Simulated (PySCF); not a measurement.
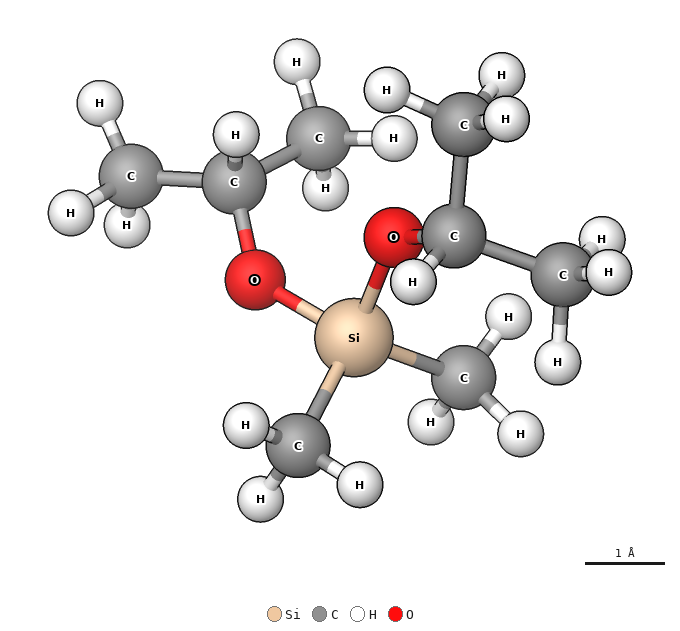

Fig. 1: The input geometry (ball-and-stick view, seen at a tilt). Bond lengths as drawn: C–C 1.44 to 1.52 Å, C–H 0.99 to 1.18 Å, C–O 1.36 to 1.40 Å, C–Si 1.86 Å and O–Si 1.65 to 1.72 Å.

## Geometry relaxation of C$_{8}$H$_{20}$O$_{2}$Si

System: C$_{8}$H$_{20}$O$_{2}$Si (SiMe2(OiPr)2).
Method: PBE0-D3(BJ)/def2-SVP geometry optimisation, gas phase (PySCF 2.14.0).

It belongs to a series of runs on one base structure; here: two ligands: Cl to OiPr.

The program's output:
```
step   0  E = -755.82214287  max force = 0.092865
step   1  E = -755.86871561  max force = 0.015364
step   2  E = -755.87061601  max force = 0.005319
step   3  E = -755.87104334  max force = 0.002620
step   4  E = -755.87123116  max force = 0.001909
step   5  E = -755.87138099  max force = 0.001889
step   6  E = -755.87147491  max force = 0.002486
step   7  E = -755.87154925  max force = 0.002489
step   8  E = -755.87163582  max force = 0.002192
step   9  E = -755.87171794  max force = 0.001411
step  10  E = -755.87174942  max force = 0.000697
step  11  E = -755.87176136  max force = 0.000617
step  12  E = -755.87177066  max force = 0.000528
step  13  E = -755.87177834  max force = 0.000831
step  14  E = -755.87179066  max force = 0.001024
step  15  E = -755.87183083  max force = 0.001055
step  16  E = -755.87200838  max force = 0.001653
step  17  E = -755.87211111  max force = 0.001122
step  18  E = -755.87231949  max force = 0.002002
step  19  E = -755.87248080  max force = 0.002240
step  20  E = -755.87309321  max force = 0.002240
step  21  E = -755.87296919  max force = 0.003490
step  22  E = -755.87337082  max force = 0.001564
step  23  E = -755.87350618  max force = 0.001173
step  24  E = -755.87361171  max force = 0.001274
step  25  E = -755.87368245  max force = 0.001132
step  26  E = -755.87381364  max force = 0.001074
step  27  E = -755.87386464  max force = 0.000824
step  28  E = -755.87391922  max force = 0.000424
step  29  E = -755.87392791  max force = 0.000220
optimisation converged
```

Trajectory as extended XYZ (Å, eV, eV/Å), 3 of the 30 frames kept, from step=0 to step=29:
```
31
Properties=species:S:1:pos:R:3:forces:R:3 step=0 energy=-20566.96809
Si    0.6513   -0.6208    0.5994   -1.6857   1.7135   0.0391
C     0.8036   -0.9578    2.4240    3.6597   0.2116  -3.2159
H     1.1448   -1.9542    2.5484    0.7134  -1.3938   0.2880
H    -0.0183   -0.8663    2.9615   -4.7753   0.5420   2.4839
H     1.5131   -0.2757    2.8608    0.8197   0.4166   0.2797
C     2.2667   -0.5843   -0.3148    1.3855  -1.6821   2.9214
H     2.6335   -1.6314   -0.4363   -0.1975   0.3695  -0.1224
H     3.1020   -0.0670    0.2327   -0.7355  -0.2401  -0.0788
H     2.2259   -0.1305   -1.2362   -0.3876   1.1807  -2.7519
O    -0.1867    0.8681    0.3663    0.4565  -0.9246  -0.0554
C    -0.0410    2.1391    0.9391   -0.2158   0.0204  -0.9535
C    -1.0682    3.0650    0.3432   -0.5658   0.6110   0.1167
C     1.2992    2.7320    0.6309    1.9836  -1.3888   2.6526
H    -0.2205    2.0665    2.0188    0.1755   0.0992   0.4066
H    -0.9418    3.1385   -0.7463    0.2339   0.1597  -0.0220
H    -1.0465    4.0841    0.8138    0.1040  -0.6438  -0.3796
H    -2.0638    2.6642    0.4797   -0.6767  -0.2428   0.2163
H     2.0988    2.0837    1.1513   -0.7705   0.8761  -0.5717
H     1.5747    2.7054   -0.4019   -0.1333   0.2166  -1.1630
H     1.3917    3.7275    1.0783    0.0879   0.2348  -0.2133
O    -0.4578   -1.6875   -0.0098    2.1938  -1.0172   1.4607
C    -1.3491   -1.6940   -1.0349   -0.8016   3.4704  -0.9913
C    -2.0986   -2.9280   -1.0793   -1.4122  -0.8197   4.5724
C    -0.7339   -1.3433   -2.3745   -0.1511  -0.3099   0.8864
H    -2.0223   -0.8529   -0.7658   -0.4290  -0.0772  -0.4790
H    -1.4633   -3.7266   -1.2559    1.6043  -2.1408  -0.6315
H    -2.9304   -2.9938   -1.6996   -1.6744   0.2843  -1.7082
H    -2.5213   -3.1305    0.0014    0.6841   0.3120  -1.7702
H    -0.2291   -0.3982   -2.3550    0.1954   1.0716   0.0195
H     0.0097   -2.0680   -2.6075    0.9693  -1.0860  -0.4339
H    -1.4838   -1.3740   -3.1384   -0.6545   0.1766  -0.8019
31
Properties=species:S:1:pos:R:3:forces:R:3 step=14 energy=-20568.31908
Si    0.8170   -0.5990    0.4906    0.0004  -0.0148   0.0241
C     0.9855   -0.7389    2.3435    0.0061  -0.0020  -0.0051
H     1.3117   -1.7555    2.6127    0.0046  -0.0008  -0.0027
H     0.0218   -0.5571    2.8431   -0.0107   0.0001   0.0035
H     1.7248   -0.0282    2.7448    0.0043  -0.0038   0.0005
C     2.4364   -0.8883   -0.3856    0.0022   0.0072  -0.0008
H     2.7926   -1.9164   -0.2167    0.0014  -0.0001  -0.0019
H     3.2117   -0.1907   -0.0317    0.0013  -0.0026   0.0010
H     2.3179   -0.7434   -1.4701   -0.0023   0.0001  -0.0025
O     0.2197    0.8923    0.0443    0.0004   0.0105  -0.0527
C    -0.0171    2.0561    0.8010   -0.0035  -0.0173   0.0231
C    -1.1995    2.7832    0.1891   -0.0036   0.0040   0.0000
C     1.2367    2.9142    0.8391    0.0068   0.0016   0.0034
H    -0.2808    1.7758    1.8405    0.0005   0.0073   0.0026
H    -0.9741    3.0569   -0.8533    0.0014   0.0021   0.0011
H    -1.4360    3.7002    0.7495   -0.0008  -0.0010   0.0009
H    -2.0886    2.1358    0.1866    0.0030  -0.0031  -0.0011
H     2.0699    2.3704    1.3107   -0.0015  -0.0006  -0.0023
H     1.5408    3.1804   -0.1851   -0.0021   0.0018  -0.0022
H     1.0704    3.8416    1.4081   -0.0016  -0.0001  -0.0008
O    -0.2894   -1.7401   -0.0002   -0.0265   0.0311   0.0055
C    -1.3474   -1.5766   -0.9243    0.0253  -0.0140   0.0084
C    -2.2076   -2.8229   -0.8577   -0.0082  -0.0037   0.0105
C    -0.8151   -1.3080   -2.3229    0.0009  -0.0055   0.0011
H    -1.9576   -0.7051   -0.6173   -0.0011  -0.0015  -0.0025
H    -1.6219   -3.7048   -1.1600    0.0038  -0.0025  -0.0039
H    -3.0814   -2.7374   -1.5210   -0.0007   0.0020  -0.0046
H    -2.5622   -2.9866    0.1703    0.0030   0.0006  -0.0001
H    -0.2524   -0.3627   -2.3460    0.0002   0.0015   0.0006
H    -0.1484   -2.1258   -2.6396   -0.0021  -0.0008  -0.0023
H    -1.6386   -1.2301   -3.0492   -0.0009   0.0043  -0.0011
31
Properties=species:S:1:pos:R:3:forces:R:3 step=29 energy=-20568.37723
Si    1.0833   -0.5028    0.3826    0.0099  -0.0026  -0.0093
C     1.5576   -0.6829    2.1768   -0.0021  -0.0089   0.0024
H     1.7234   -1.7448    2.4169    0.0038   0.0036   0.0049
H     0.7592   -0.3153    2.8395   -0.0017   0.0015  -0.0033
H     2.4821   -0.1303    2.4041   -0.0006   0.0038  -0.0017
C     2.4567   -1.0368   -0.7566   -0.0049   0.0045  -0.0035
H     2.6572   -2.1133   -0.6437   -0.0005  -0.0007   0.0027
H     3.3820   -0.4885   -0.5204    0.0010  -0.0020  -0.0013
H     2.2071   -0.8408   -1.8093    0.0002  -0.0018   0.0001
O     0.7470    1.0786   -0.0393   -0.0083  -0.0058   0.0113
C    -0.2122    1.8883    0.6158    0.0099  -0.0008  -0.0039
C    -1.0296    2.6098   -0.4397   -0.0018   0.0021  -0.0004
C     0.4912    2.8498    1.5584    0.0010   0.0013   0.0004
H    -0.8974    1.2495    1.2100   -0.0037   0.0049   0.0006
H    -0.3685    3.2285   -1.0661    0.0001   0.0018   0.0003
H    -1.7875    3.2614    0.0208   -0.0004  -0.0017  -0.0006
H    -1.5421    1.8895   -1.0942    0.0039  -0.0007  -0.0020
H     1.0585    2.3016    2.3250    0.0021   0.0000  -0.0022
H     1.1983    3.4765    0.9933   -0.0007   0.0012  -0.0003
H    -0.2299    3.5070    2.0679   -0.0004  -0.0027   0.0002
O    -0.2933   -1.4304    0.2257   -0.0051   0.0071   0.0095
C    -1.3298   -1.3632   -0.7296    0.0011   0.0006  -0.0103
C    -2.2202   -2.5729   -0.5210    0.0021  -0.0027  -0.0006
C    -0.8003   -1.2736   -2.1521    0.0044   0.0004   0.0033
H    -1.9299   -0.4526   -0.5311   -0.0057  -0.0025   0.0006
H    -1.6562   -3.4969   -0.7229    0.0000   0.0004   0.0005
H    -3.0945   -2.5419   -1.1884   -0.0003   0.0004   0.0012
H    -2.5725   -2.6098    0.5198    0.0018  -0.0001   0.0012
H    -0.2175   -0.3512   -2.2967    0.0028  -0.0025   0.0016
H    -0.1542   -2.1372   -2.3765   -0.0062  -0.0036  -0.0028
H    -1.6295   -1.2664   -2.8756   -0.0015   0.0055   0.0013
```

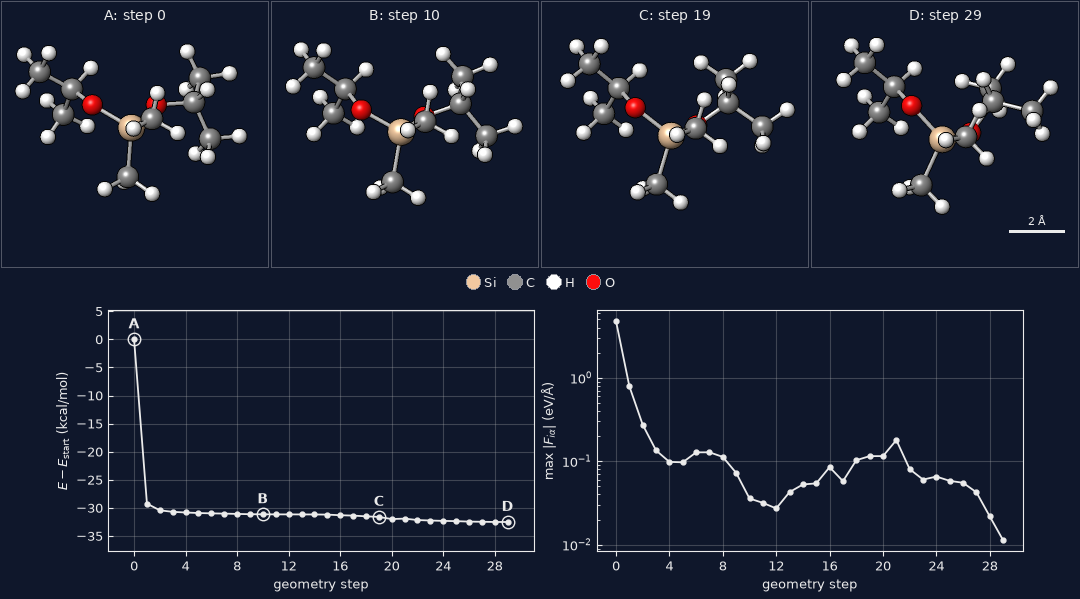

Fig. 2: Frames of the relaxation (ball-and-stick view, seen at a tilt) above the curves, on which the letters mark them (steps are counted from 0).

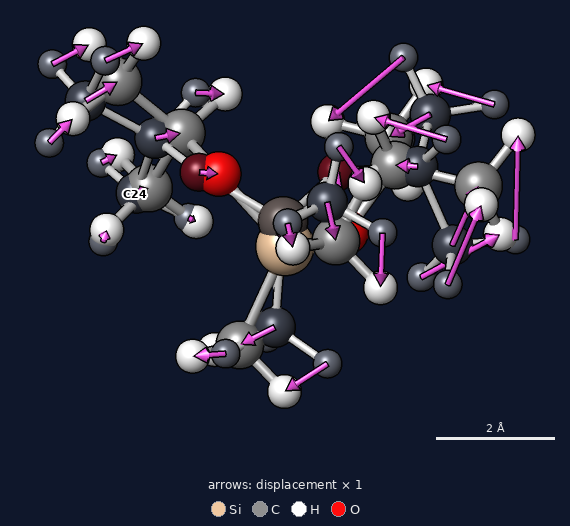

Fig. 3: Start (faint) and end (solid) with the displacements as pink arrows, at true length (ball-and-stick view, seen at a tilt). The two geometries are laid on each other by the best rigid fit. The largest move after the best rigid fit is that of H20, 1.92 Å. By element the largest moves are H 1.92 Å, C 1.27 Å, O 1.05 Å, Si 0.44 Å. Among the contacts that change: C2–H4 0.986 → 1.101 Å, C23–H28 1.178 → 1.099 Å, C22–C23 1.444 → 1.516 Å, C6–H9 1.028 → 1.099 Å. Among the angles that change: O10–Si1–O21 100.4° → 109.7°, Si1–O10–C11 132.6° → 124.1°, C22–C23–H27 119.2° → 111.1°. The energy falls by 32.5 kcal/mol in 29 geometry steps. The largest force component goes from 4.8 to 0.011 eV/Å. (Atoms are counted from 1 in the order of the input.)

The run was set up as follows.

The input:
```
{"job": {"xc": "PBE0", "basis": "def2-SVP", "d3": "d3bj", "grid": 1, "maxiter": 40, "shake": 0.03, "kind": "geom"}, "charge": 0, "multiplicity": 1}
Si     0.651310    -0.620840     0.599420
C      0.803580    -0.957840     2.423990
H      1.144850    -1.954220     2.548410
H     -0.018290    -0.866280     2.961470
H      1.513140    -0.275670     2.860830
C      2.266730    -0.584280    -0.314770
H      2.633520    -1.631400    -0.436260
H      3.102030    -0.067000     0.232710
H      2.225920    -0.130530    -1.236240
O     -0.186670     0.868090     0.366250
C     -0.041020     2.139070     0.939080
C     -1.068220     3.065020     0.343240
C      1.299180     2.732000     0.630900
H     -0.220470     2.066500     2.018760
H     -0.941800     3.138510    -0.746330
H     -1.046520     4.084090     0.813830
H     -2.063800     2.664230     0.479710
H      2.098780     2.083720     1.151290
H      1.574660     2.705350    -0.401940
H      1.391710     3.727480     1.078340
O     -0.457830    -1.687460    -0.009800
C     -1.349120    -1.694000    -1.034920
C     -2.098620    -2.927980    -1.079250
C     -0.733880    -1.343250    -2.374510
H     -2.022320    -0.852870    -0.765780
H     -1.463340    -3.726590    -1.255930
H     -2.930380    -2.993840    -1.699580
H     -2.521270    -3.130520     0.001420
H     -0.229130    -0.398210    -2.354990
H      0.009690    -2.067990    -2.607530
H     -1.483850    -1.374000    -3.138360
```

The first line tells a small driver script what to run in PySCF; the rest is the geometry in Å.

Launched with:
```bash
OMP_NUM_THREADS=2 python <driver script> task.json out
```

Summary:

| quantity | value |
| --- | --- |
| outcome | converged |
| total energy | −755.873928 hartree |
| dipole moment | 0.61 D |
| point group | C1 |
| hardware | 2 CPU threads, shared host |
| wall time | 11 min (CPU time 26 min) |
| peak memory | 1.6 GiB |

Hardware used: 2 threads of AMD EPYC 7R43. The machine was shared with other jobs.
